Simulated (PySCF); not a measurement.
## Electronic structure of C$_{3}$H$_{13}$NSi$_{2}$ (SMILES CC[SiH2][SiH2]NC) in real space

The calculation's input:

```
{"job": {"kind": "uv", "xc": "wB97X-D", "basis": "def2-SVPD", "nstates": 8, "ntriplets": 3}, "charge": 0, "multiplicity": 1}
C     -2.390377     0.842100     0.255624
C     -2.400465    -0.681722     0.231952
Si    -0.788477    -1.425826    -0.469552
Si     1.044320    -0.724184     0.735553
N      1.838548     0.456344    -0.231555
C      3.078050     1.086734     0.147287
H     -3.319711     1.234881     0.667240
H     -1.567279     1.211690     0.865795
H     -2.274398     1.240703    -0.750691
H     -2.558523    -1.050972     1.247242
H     -3.255709    -1.022560    -0.354144
H     -0.950242    -2.885511    -0.408958
H     -0.764054    -1.085364    -1.903117
H      2.077286    -1.744387     0.968422
H      0.702228    -0.235445     2.093743
H      1.280197     1.061012    -0.814839
H      3.631159     1.399599    -0.740824
H      2.926390     1.964115     0.786664
H      3.681255     0.368044     0.697025
```

Launched as:

```sh
OMP_NUM_THREADS=1 python probes_run.py task.json out
```

Geometry: GFN2-xTB.

All numbers below come from PySCF 2.14.0, wB97X-D/def2-SVPD, SCF density, gas phase.

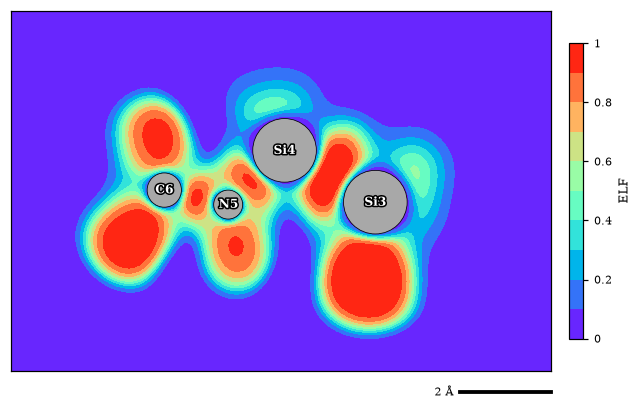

Figure 1. ELF on the plane of atoms Si4, N5 and C6. Grey discs cover the atomic cores.

### What do the fields say about this system?

- The section cuts through Si, N and C sites.
- C–N (1.44 Å): the ELF peaks at about 0.95 between the atoms: localised, covalent bonding.
- Si–N (1.72 Å): the ELF peaks at about 0.90 between the atoms (a polar covalent bond).
- Si–Si (2.30 Å): the ELF peaks at about 1 between the atoms, as expected for a covalent bond.

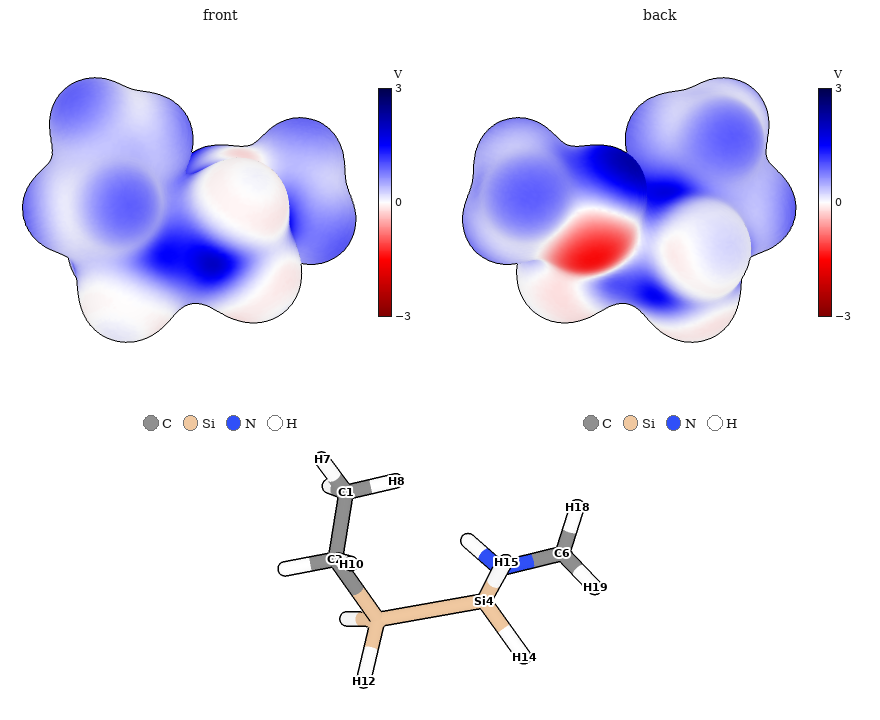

Figure 2. The electrostatic potential painted on the density surface at 0.004 e/bohr³, seen from the front and from behind; the colour scale runs from red (negative) to blue (positive). The bare structure is drawn below in the same view.

### Which sites attract a positive test charge, and which a negative one?

A positive charge is drawn to the negative regions and a negative charge to the positive ones. The most negative region (about −1.4 V) lies over N5, the most positive (about +2.1 V) over H16. N5 is a likely acceptor of a hydrogen bond.

### What dipole moment does the calculation give?

Its dipole moment is 1.31 D.

The TDDFT wB97X-D/def2-SVPD run behind this (19 atoms in its input) took 44 s on one thread of Intel Xeon 6975P-C, with a peak memory of 1 GiB. The host was shared with other jobs, which can slow a run.
